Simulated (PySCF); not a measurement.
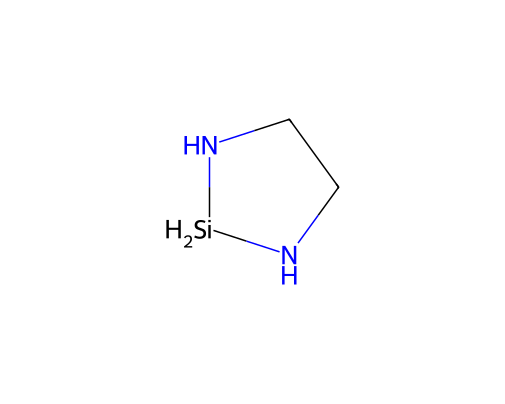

The geometry was computed by an optimisation with GFN2-xTB. No frequency run is at hand to confirm it as a minimum. Level of theory: B3LYP/def2-SVPD, gas phase (PySCF 2.14.0). Excitations: vertical, linear response.

Give the HOMO energy (Kohn–Sham orbital) at this level.

Answer. −6.31 eV.

Give the dipole moment at this level.

Answer. 0.62 D.

Estimate the lowest vertical singlet excitation.

Answer. 5.52 eV.

Estimate the LUMO energy (Kohn–Sham orbital).

Answer. 0.24 eV.

The geometry is semi-empirical. Around Si such bond lengths and angles can be off by a tenth of an ångström or more and by several degrees, and values that hang on the shape move with them.

The TDDFT B3LYP/def2-SVPD run behind this (13 atoms in its input) took 14 s of wall time on one thread (processor not recorded).
